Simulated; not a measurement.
# What passes: oligoyne with two units, direct metal-carbon ends, between Ni electrodes

The transmission of oligoyne with two units, direct metal-carbon ends, between Ni electrodes, at zero bias (PBE). The grey steps count the channels that the perfect lead has open at each energy, the most that could pass.

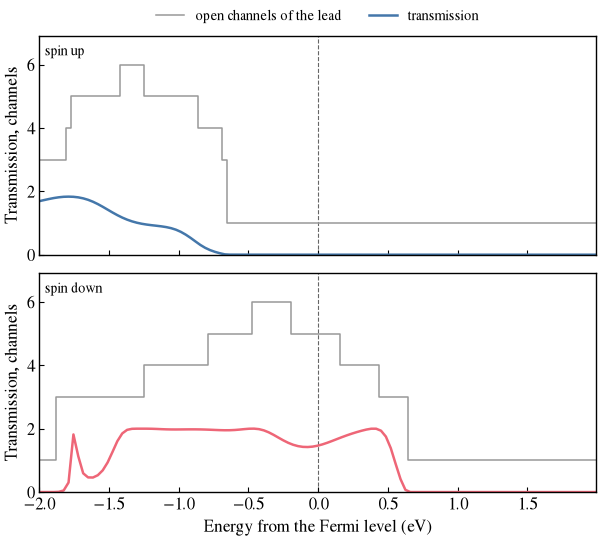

At the Fermi level 0.000823 of one spin-up and 1.46 of five spin-down channels get through, together 0.732 G₀ (G₀ = 2e²/h, both spins of one channel). The leads are straight, evenly spaced chains, which a free chain of such atoms needn't be. Semilocal functionals put molecular levels too close to the Fermi level, which as a rule makes such conductances too large.

Unless a measurement is named, the values are calculated.

The run (SCF, transmission and DOS, PBE, spin-polarised, Ni3C, 16 atoms, k-mesh 1×1×3, cutoff 420 eV) took 88 s on 8 threads of Arm Neoverse V2, shared host.
